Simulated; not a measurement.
Run report: BH$_{3}$ClOF, nudged elastic band

System: BH$_{3}$ClOF.
Method: RKS PBE0-D4/def2-SVP.

It belongs to a series of runs on one base structure; here: band between the two ends. Figures and captions count atoms from 1; the log counts them from 0 in places.

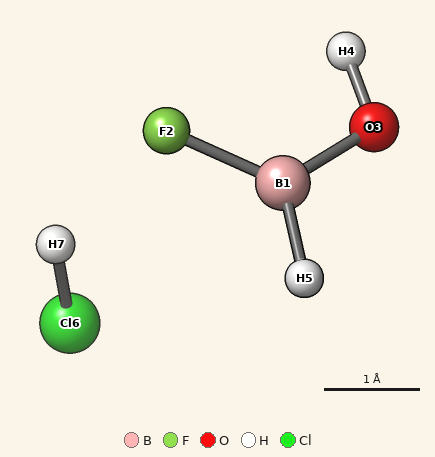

**Figure 1.** The structure as given in the input (ball-and-stick view, seen at a tilt; atoms are numbered from 1 in the order of the input). Bond lengths as drawn: B–F 1.34 Å, B–H 1.20 Å, B–O 1.34 Å, Cl–H 1.29 Å and H–O 0.97 Å.

**Results in brief**

- outcome: converged
- highest image above the start: 1.179 eV
- highest image above the end: 0.591 eV
- hardware: 1 thread of Arm Neoverse V2, 24 GiB of memory available, shared host
- wall time: 8 min
- peak memory: 0.16 GiB

**Remarks**

Whether the highest image is a saddle point, and of what order, was not checked.

**The input**
```yaml
crystal:
  periodic: [false, false, false]
  atoms:
    - { symbol: B, position_ang: [-0.085829, -0.374658, -0.166209] }
    - { symbol: F, position_ang: [0.091217, -0.400089, 1.165793] }
    - { symbol: O, position_ang: [0.956462, -0.577859, -0.97932] }
    - { symbol: H, position_ang: [1.789044, -0.712185, -0.509336] }
    - { symbol: H, position_ang: [-1.185582, -0.192844, -0.612178] }
    - { symbol: Cl, position_ang: [0.229912, 2.793094, 1.210618] }
    - { symbol: H, position_ang: [0.063474, 1.626941, 1.732333] }
basis:
  gaussian: { orbitals: def2-SVP }
hamiltonian:
  xc: pbe0
  dispersion: d4
neb:
  order_check: false
  images: 7
  f_tol: 0.05
  max_iterations: 60
  final_atoms:
    - { symbol: B, position_ang: [0.11787843, 0.46459509, -0.40348939] }
    - { symbol: F, position_ang: [-0.02281761, -0.11822561, 2.22385569] }
    - { symbol: O, position_ang: [1.31545281, -0.06121678, -0.66970972] }
    - { symbol: H, position_ang: [1.26248959, -0.97510239, -0.97009458] }
    - { symbol: H, position_ang: [-0.93294993, -0.08512765, -0.60004313] }
    - { symbol: Cl, position_ang: [0.09569398, 2.14230773, 0.19795659] }
    - { symbol: H, position_ang: [0.02295072, 0.79516961, 2.06322554] }
  initial_path:
    images:
      - { positions_ang: [[-0.085829, -0.374658, -0.166209], [0.091217, -0.400089, 1.165793], [0.956462, -0.577859, -0.97932], [1.789044, -0.712185, -0.509336], [-1.185582, -0.192844, -0.612178], [0.229912, 2.793094, 1.210618], [0.063474, 1.626941, 1.732333]] }
      - { positions_ang: [[-0.06487513, -0.28203981, -0.12288618], [0.07036364, -0.29370697, 1.29354241], [1.02107641, -0.43806479, -0.91072465], [1.71987067, -0.77755567, -0.59316971], [-1.14818455, -0.14789799, -0.60457972], [0.1979124, 2.60854904, 1.07075279], [0.06253456, 1.49311619, 1.70876605]] }
      - { positions_ang: [[-0.04392125, -0.18942162, -0.07956335], [0.04951028, -0.18732493, 1.42129183], [1.08569082, -0.29827058, -0.8421293], [1.65069733, -0.84292635, -0.67700341], [-1.1107871, -0.10295198, -0.59698144], [0.1659128, 2.42400409, 0.93088758], [0.06159512, 1.35929139, 1.6851991]] }
      - { positions_ang: [[-0.02296738, -0.09680344, -0.03624053], [0.02865692, -0.0809429, 1.54904124], [1.15030523, -0.15847638, -0.77353396], [1.581524, -0.90829702, -0.76083712], [-1.07338965, -0.05800597, -0.58938316], [0.13391321, 2.23945913, 0.79102237], [0.06065568, 1.22546658, 1.66163215]] }
      - { positions_ang: [[-0.00201351, -0.00418525, 0.00708229], [0.00780356, 0.02543913, 1.67679066], [1.21491964, -0.01868217, -0.70493861], [1.51235066, -0.97366769, -0.84467082], [-1.0359922, -0.01305997, -0.58178488], [0.10191361, 2.05491417, 0.65115716], [0.05971624, 1.09164177, 1.6380652]] }
      - { positions_ang: [[0.02795948, 0.11300984, -0.09556063], [0.00014827, -0.01047705, 1.81355692], [1.24005293, -0.02931582, -0.69613139], [1.44988539, -0.97402637, -0.87602676], [-1.01023163, -0.03107689, -0.58634944], [0.1003587, 2.07676256, 0.53785702], [0.05052486, 1.01752373, 1.74435528]] }
      - { positions_ang: [[0.05793246, 0.23020492, -0.19820355], [-0.00750702, -0.04639324, 1.95032317], [1.26518623, -0.03994947, -0.68732416], [1.38742012, -0.97438504, -0.9073827], [-0.98447106, -0.04909381, -0.590914], [0.0988038, 2.09861095, 0.42455688], [0.04133348, 0.94340569, 1.85064537]] }
      - { positions_ang: [[0.08790545, 0.34740001, -0.30084647], [-0.01516231, -0.08230943, 2.08708943], [1.29031952, -0.05058313, -0.67851694], [1.32495486, -0.97474372, -0.93873864], [-0.9587105, -0.06711073, -0.59547857], [0.09724889, 2.12045934, 0.31125673], [0.0321421, 0.86928765, 1.95693545]] }
      - { positions_ang: [[0.11787843, 0.46459509, -0.40348939], [-0.02281761, -0.11822561, 2.22385569], [1.31545281, -0.06121678, -0.66970972], [1.26248959, -0.97510239, -0.97009458], [-0.93294993, -0.08512765, -0.60004313], [0.09569398, 2.14230773, 0.19795659], [0.02295072, 0.79516961, 2.06322554]] }
```

Command:
```bash
dft run input.yaml --threads 1 --pin off --max-ram 2048MiB --backend cpu --events-out ev --progress --plain --runs-dir out
```

**Log**
```
Engine: dft, aarch64-unknown-linux-gnu
Functional definition: PBE0
  parameter a = 0.25
  parameter kappa = 0.804
  parameter beta = 0.06672455060314922
  exchange = (1 - a)*pbe_x(kappa = kappa, mu = beta*pi^2/3) + a*exact_x
  correlation = pbe_c(beta = beta)
781 factors; integrals over basis functions are off by at most 4.9e-4 eV
mean field evaluation 1: about -17993.4009 eV, gradient 4.5e1 eV
mean field evaluation 2: about -17989.9113 eV, gradient 6.3e1 eV
mean field evaluation 4: about -17996.7101 eV, gradient 2.2e0 eV
mean field evaluation 8: about -17996.7595 eV, gradient 4.7e-2 eV
mean field -17996.75954826 eV, -661.3687147569 hartree, gradient 3.0e-5 eV, S^2 0.000000; 0 other end points of the search recorded, 0 dependent functions left out
the calculation of the forces begins
reference -17996.75957011 eV, -661.3687155598 hartree; 21, 21 occupied and 54, 54 virtual orbitals, 781 factors
783 factors; integrals over basis functions are off by at most 1.3e-3 eV
mean field evaluation 16: about -17992.1730 eV, gradient 4.9e1 eV
mean field -17996.15959451 eV, -661.3466668630 hartree, gradient 7.0e-6 eV, S^2 0.000000; 0 other end points of the search recorded, 0 dependent functions left out
[... from here on the field's lines of each further geometry are left out, up to the last ...]
NEB iter   1: max|band force component| = 1.230e1 eV/Å  barrier→ = 2.6898 eV  barrier← = 2.1020 eV  Δτ_max = 0.1928 Å  (227 SCF iters)
NEB iter   2: max|band force component| = 1.708e0 eV/Å  barrier→ = 1.5946 eV  barrier← = 1.0069 eV  Δτ_max = 0.2000 Å  (218 SCF iters)
NEB iter   3: max|band force component| = 1.004e0 eV/Å  barrier→ = 1.4193 eV  barrier← = 0.8316 eV  Δτ_max = 0.1098 Å  (196 SCF iters)
NEB iter   4: max|band force component| = 8.210e-1 eV/Å  barrier→ = 1.3402 eV  barrier← = 0.7525 eV  Δτ_max = 0.0559 Å  (203 SCF iters)
NEB iter   5: max|band force component| = 5.855e-1 eV/Å  barrier→ = 1.3019 eV  barrier← = 0.7142 eV  CI = image 4  Δτ_max = 0.1944 Å  (208 SCF iters)
NEB iter   6: max|band force component| = 8.327e-1 eV/Å  barrier→ = 1.3764 eV  barrier← = 0.7887 eV  CI = image 4  Δτ_max = 0.0555 Å  (207 SCF iters)
NEB iter   7: max|band force component| = 3.490e-1 eV/Å  barrier→ = 1.3726 eV  barrier← = 0.7849 eV  CI = image 4  Δτ_max = 0.0307 Å  (210 SCF iters)
NEB iter   8: max|band force component| = 2.029e-1 eV/Å  barrier→ = 1.3675 eV  barrier← = 0.7798 eV  CI = image 4  Δτ_max = 0.0649 Å  (211 SCF iters)
NEB iter   9: max|band force component| = 1.580e-1 eV/Å  barrier→ = 1.3568 eV  barrier← = 0.7690 eV  CI = image 4  Δτ_max = 0.0987 Å  (201 SCF iters)
NEB iter  10: max|band force component| = 2.814e-1 eV/Å  barrier→ = 1.3345 eV  barrier← = 0.7468 eV  CI = image 4  Δτ_max = 0.0496 Å  (207 SCF iters)
NEB iter  11: max|band force component| = 1.964e-1 eV/Å  barrier→ = 1.3217 eV  barrier← = 0.7340 eV  CI = image 4  Δτ_max = 0.0498 Å  (209 SCF iters)
NEB iter  12: max|band force component| = 2.301e-1 eV/Å  barrier→ = 1.3079 eV  barrier← = 0.7202 eV  CI = image 4  Δτ_max = 0.0248 Å  (208 SCF iters)
NEB iter  13: max|band force component| = 2.208e-1 eV/Å  barrier→ = 1.3004 eV  barrier← = 0.7127 eV  CI = image 4  Δτ_max = 0.0496 Å  (199 SCF iters)
NEB iter  14: max|band force component| = 2.700e-1 eV/Å  barrier→ = 1.2849 eV  barrier← = 0.6972 eV  CI = image 4  Δτ_max = 0.0982 Å  (201 SCF iters)
NEB iter  15: max|band force component| = 3.986e-1 eV/Å  barrier→ = 1.2534 eV  barrier← = 0.6657 eV  CI = image 4  Δτ_max = 0.1911 Å  (206 SCF iters)
NEB iter  16: max|band force component| = 6.272e-1 eV/Å  barrier→ = 1.2079 eV  barrier← = 0.6201 eV  CI = image 4  Δτ_max = 0.1886 Å  (207 SCF iters)
NEB iter  17: max|band force component| = 6.414e-1 eV/Å  barrier→ = 1.1990 eV  barrier← = 0.6113 eV  CI = image 4  Δτ_max = 0.0997 Å  (215 SCF iters)
NEB iter  18: max|band force component| = 5.798e-1 eV/Å  barrier→ = 1.1868 eV  barrier← = 0.5991 eV  CI = image 4  Δτ_max = 0.0498 Å  (204 SCF iters)
NEB iter  19: max|band force component| = 5.615e-1 eV/Å  barrier→ = 1.1788 eV  barrier← = 0.5911 eV  CI = image 4  Δτ_max = 0.0497 Å  (206 SCF iters)
NEB iter  20: max|band force component| = 4.876e-1 eV/Å  barrier→ = 1.1795 eV  barrier← = 0.5918 eV  CI = image 4  Δτ_max = 0.0499 Å  (207 SCF iters)
NEB iter  21: max|band force component| = 3.856e-1 eV/Å  barrier→ = 1.1788 eV  barrier← = 0.5911 eV  CI = image 4  Δτ_max = 0.1029 Å  (188 SCF iters)
NEB iter  22: max|band force component| = 2.600e-1 eV/Å  barrier→ = 1.1787 eV  barrier← = 0.5910 eV  CI = image 4  Δτ_max = 0.1003 Å  (175 SCF iters)
NEB iter  23: max|band force component| = 2.600e-1 eV/Å  barrier→ = 1.1787 eV  barrier← = 0.5909 eV  CI = image 4  Δτ_max = 0.0500 Å  (172 SCF iters)
NEB iter  24: max|band force component| = 1.892e-1 eV/Å  barrier→ = 1.1787 eV  barrier← = 0.5909 eV  CI = image 4  Δτ_max = 0.0500 Å  (170 SCF iters)
NEB iter  25: max|band force component| = 1.946e-1 eV/Å  barrier→ = 1.1787 eV  barrier← = 0.5909 eV  CI = image 4  Δτ_max = 0.0249 Å  (163 SCF iters)
NEB iter  26: max|band force component| = 7.292e-2 eV/Å  barrier→ = 1.1787 eV  barrier← = 0.5909 eV  CI = image 4  Δτ_max = 0.0251 Å  (154 SCF iters)
NEB iter  27: max|band force component| = 3.118e-1 eV/Å  barrier→ = 1.1787 eV  barrier← = 0.5909 eV  CI = image 4  Δτ_max = 0.0124 Å  (150 SCF iters)
NEB iter  28: max|band force component| = 7.291e-2 eV/Å  barrier→ = 1.1787 eV  barrier← = 0.5909 eV  CI = image 4  Δτ_max = 0.0250 Å  (147 SCF iters)
NEB iter  29: max|band force component| = 7.711e-2 eV/Å  barrier→ = 1.1787 eV  barrier← = 0.5909 eV  CI = image 4  Δτ_max = 0.0250 Å  (144 SCF iters)
NEB iter  30: max|band force component| = 8.302e-2 eV/Å  barrier→ = 1.1787 eV  barrier← = 0.5909 eV  CI = image 4  Δτ_max = 0.0248 Å  (151 SCF iters)
NEB iter  31: max|band force component| = 8.539e-2 eV/Å  barrier→ = 1.1787 eV  barrier← = 0.5909 eV  CI = image 4  Δτ_max = 0.0124 Å  (149 SCF iters)
NEB iter  32: max|band force component| = 7.875e-2 eV/Å  barrier→ = 1.1787 eV  barrier← = 0.5909 eV  CI = image 4  Δτ_max = 0.0124 Å  (153 SCF iters)
NEB iter  33: max|band force component| = 8.467e-2 eV/Å  barrier→ = 1.1787 eV  barrier← = 0.5909 eV  CI = image 4  Δτ_max = 0.0062 Å  (137 SCF iters)
NEB iter  34: max|band force component| = 7.355e-2 eV/Å  barrier→ = 1.1787 eV  barrier← = 0.5909 eV  CI = image 4  Δτ_max = 0.0124 Å  (126 SCF iters)
NEB iter  35: max|band force component| = 2.040e-1 eV/Å  barrier→ = 1.1787 eV  barrier← = 0.5909 eV  CI = image 4  Δτ_max = 0.0062 Å  (143 SCF iters)
NEB iter  36: max|band force component| = 5.882e-2 eV/Å  barrier→ = 1.1787 eV  barrier← = 0.5909 eV  CI = image 4  Δτ_max = 0.0124 Å  (125 SCF iters)
NEB iter  37: max|band force component| = 6.633e-2 eV/Å  barrier→ = 1.1787 eV  barrier← = 0.5909 eV  CI = image 4  Δτ_max = 0.0125 Å  (139 SCF iters)
NEB iter  38: max|band force component| = 8.775e-2 eV/Å  barrier→ = 1.1787 eV  barrier← = 0.5909 eV  CI = image 4  Δτ_max = 0.0062 Å  (141 SCF iters)
the calculation of the forces begins
reference -17996.11450248 eV, -661.3450097617 hartree; 21, 21 occupied and 54, 54 virtual orbitals, 783 factors
783 factors; integrals over basis functions are off by at most 1.4e-3 eV
mean field -17995.56437929 eV, -661.3247931072 hartree, gradient 1.7e-5 eV, S^2 0.000000; 1 other end points of the search recorded, 0 dependent functions left out
the calculation of the forces begins
reference -17995.56439922 eV, -661.3247938396 hartree; 21, 21 occupied and 54, 54 virtual orbitals, 783 factors
NEB iter  39: max|band force component| = 4.604e-2 eV/Å  barrier→ = 1.1787 eV  barrier← = 0.5909 eV  CI = image 4  Δτ_max = 0.0000 Å  (309 SCF iters)
```

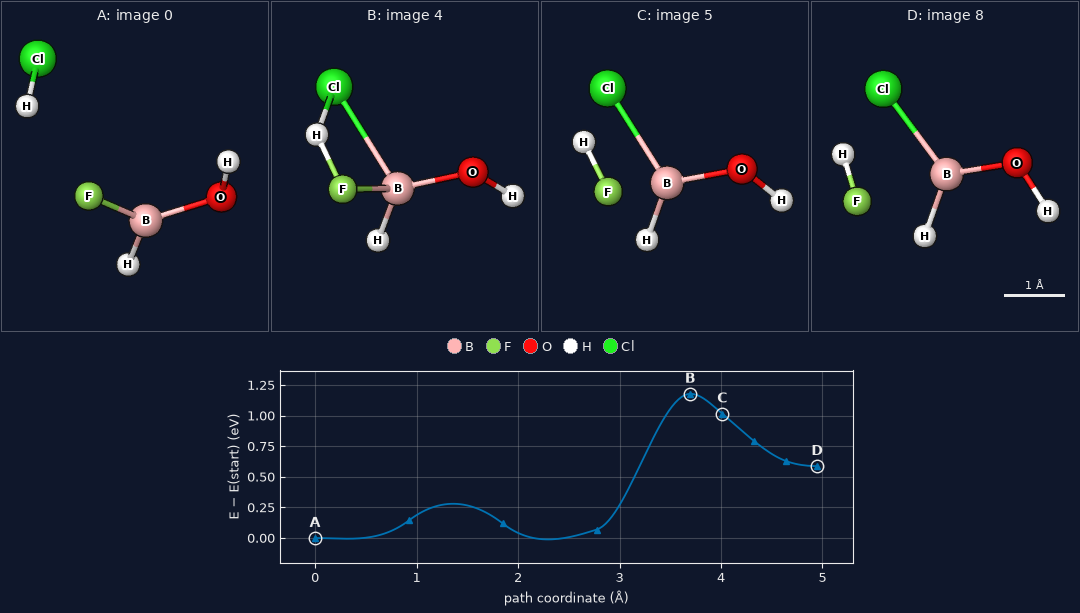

**Figure 2.** Images of the last band (counted from 0; ball-and-stick, seen at a tilt) above the energy along the path; the line is a cubic interpolation that uses the forces. The highest image is number 4, 1.179 eV above the start and 0.591 eV above the end (the climbing image); the end lies 0.588 eV above the start. The path is 4.95 Å long. The band converged in 39 iterations.

```
Total energy: -17995.65356337 eV, -661.3280705618 hartree
Atom 0 at     0.099834     0.124583     0.076094 Å, force    -0.000002    -0.000001    -0.000001 eV/Å
Atom 1 at    -0.003625    -0.039065     1.642196 Å, force    -0.000002    -0.000006    -0.000001 eV/Å
Atom 2 at     1.314170    -0.317233    -0.313821 Å, force     0.000009     0.000003     0.000000 eV/Å
Atom 3 at     1.317553    -0.682368    -1.202055 Å, force    -0.000005    -0.000002    -0.000001 eV/Å
Atom 4 at    -0.947127    -0.150950    -0.446940 Å, force    -0.000000     0.000000    -0.000000 eV/Å
Atom 5 at     0.070434     2.161811     0.454408 Å, force    -0.000000     0.000001    -0.000001 eV/Å
Atom 6 at     0.007459     1.065623     1.631819 Å, force     0.000001     0.000005     0.000003 eV/Å
Dipole moment:    -0.032043    -0.226808    -0.171889 e Å
this run last wrote the band of iteration 39 to [file]
```

**The last band as extended XYZ (Å, eV, eV/Å)**
```
7
Properties=species:S:1:pos:R:3:forces:R:3 image=0 energy=-17996.83221
B    -0.0858   -0.3747   -0.1662    0.0083  -0.0044  -0.0103
F     0.0912   -0.4001    1.1658   -0.0004  -0.0008   0.0017
O     0.9565   -0.5779   -0.9793    0.0017   0.0002   0.0136
H     1.7890   -0.7122   -0.5093   -0.0060   0.0035  -0.0047
H    -1.1856   -0.1928   -0.6122   -0.0054   0.0011   0.0002
Cl    0.2299    2.7931    1.2106    0.0021   0.0068  -0.0033
H     0.0635    1.6269    1.7323   -0.0004  -0.0065   0.0029
7
Properties=species:S:1:pos:R:3:forces:R:3 image=1 energy=-17996.68766
B     0.0835   -0.2888   -0.0571   -0.0876   0.0206  -0.0980
F     0.2398   -0.4485    1.2632    0.2033  -0.0881  -0.1161
O     0.9676   -0.6764   -0.9749   -0.3335   0.1385  -0.5830
H     1.7772   -1.1626   -0.8547    0.3218  -0.1340   0.6449
H    -0.9184    0.2245   -0.4699   -0.1438   0.0447   0.1093
Cl   -0.0583    2.8224    1.1715    0.0121   0.0190   0.0398
H    -0.2327    1.6919    1.7635    0.0277  -0.0006   0.0031
7
Properties=species:S:1:pos:R:3:forces:R:3 image=2 energy=-17996.71317
B     0.1390   -0.3412    0.0381    0.0521  -0.0307   0.0703
F     0.1279   -0.3031    1.3760   -0.2187   0.1241   0.0920
O     1.2780   -0.8139   -0.4647    0.3975  -0.1827   0.5922
H     1.4707   -0.9962   -1.3754   -0.3747   0.1815  -0.6062
H    -0.8509    0.0367   -0.5394    0.1159  -0.1213  -0.1570
Cl   -0.1097    2.8513    1.0890   -0.0054   0.0269   0.0215
H    -0.1963    1.7287    1.7181    0.0333   0.0023  -0.0128
7
Properties=species:S:1:pos:R:3:forces:R:3 image=3 energy=-17996.76338
B     0.0666   -0.3257    0.1552   -0.0127  -0.1943   0.0345
F    -0.0704   -0.3364    1.4927   -0.0074  -0.1140  -0.0587
O     1.3069   -0.5178   -0.3098   -0.0044  -0.0859  -0.0055
H     1.3514   -0.5370   -1.2697    0.0113   0.0475  -0.0316
H    -0.9227   -0.2160   -0.5239    0.0079  -0.0394  -0.0167
Cl    0.1027    2.5347    0.7233   -0.0041   0.1637   0.1041
H     0.0241    1.5607    1.5739    0.0096   0.2224  -0.0262
7
Properties=species:S:1:pos:R:3:forces:R:3 image=4 energy=-17995.65354
B     0.0998    0.1246    0.0761    0.0000   0.0000   0.0000
F    -0.0036   -0.0391    1.6422    0.0000   0.0000   0.0000
O     1.3142   -0.3172   -0.3138    0.0000   0.0000   0.0000
H     1.3176   -0.6824   -1.2021    0.0000   0.0000   0.0000
H    -0.9471   -0.1510   -0.4469    0.0000   0.0000   0.0000
Cl    0.0704    2.1618    0.4544    0.0000   0.0000   0.0000
H     0.0075    1.0656    1.6318    0.0000   0.0000   0.0000
7
Properties=species:S:1:pos:R:3:forces:R:3 image=5 energy=-17995.81497
B     0.1082    0.2560   -0.0255    0.0221   0.3064  -0.2393
F    -0.0152   -0.0251    1.7285   -0.0328   0.0213   0.1974
O     1.3200   -0.2365   -0.3642    0.0219   0.1999  -0.1154
H     1.2989   -0.7712   -1.1613   -0.0272  -0.1896   0.0947
H    -0.9439   -0.1491   -0.4474    0.0153   0.0001  -0.0115
Cl    0.0850    2.1347    0.3450    0.0191  -0.0658  -0.2439
H     0.0056    0.9536    1.7666   -0.0183  -0.2724   0.3180
7
Properties=species:S:1:pos:R:3:forces:R:3 image=6 energy=-17996.03870
B     0.1148    0.3518   -0.1512    0.0175   0.2075  -0.2750
F    -0.0227   -0.0559    1.8440   -0.0282  -0.0709   0.2481
O     1.3231   -0.1391   -0.4704    0.0172   0.2209  -0.2213
H     1.2796   -0.8793   -1.0814   -0.0194  -0.2253   0.1827
H    -0.9392   -0.1386   -0.4597    0.0207   0.0141  -0.0393
Cl    0.0927    2.1348    0.2861    0.0016  -0.0013  -0.1277
H     0.0104    0.8886    1.8744   -0.0095  -0.1450   0.2326
7
Properties=species:S:1:pos:R:3:forces:R:3 image=7 energy=-17996.20167
B     0.1177    0.4257   -0.2869    0.0042   0.0766  -0.1428
F    -0.0243   -0.0984    2.0007   -0.0050  -0.0444   0.1638
O     1.3187   -0.0756   -0.5913   -0.0007   0.0702  -0.1233
H     1.2695   -0.9519   -0.9864   -0.0017  -0.0734   0.1038
H    -0.9344   -0.1167   -0.4942    0.0090   0.0175  -0.0393
Cl    0.0963    2.1459    0.2385   -0.0036   0.0110  -0.0521
H     0.0152    0.8335    1.9612   -0.0021  -0.0575   0.0899
7
Properties=species:S:1:pos:R:3:forces:R:3 image=8 energy=-17996.24448
B     0.1179    0.4646   -0.4035    0.0008  -0.0001   0.0031
F    -0.0228   -0.1182    2.2239   -0.0004  -0.0011   0.0001
O     1.3155   -0.0612   -0.6697   -0.0010  -0.0025  -0.0010
H     1.2625   -0.9751   -0.9701    0.0026   0.0007  -0.0010
H    -0.9329   -0.0851   -0.6000   -0.0019   0.0000  -0.0006
Cl    0.0957    2.1423    0.1980   -0.0001   0.0019  -0.0007
H     0.0230    0.7952    2.0632    0.0001   0.0010   0.0001
```
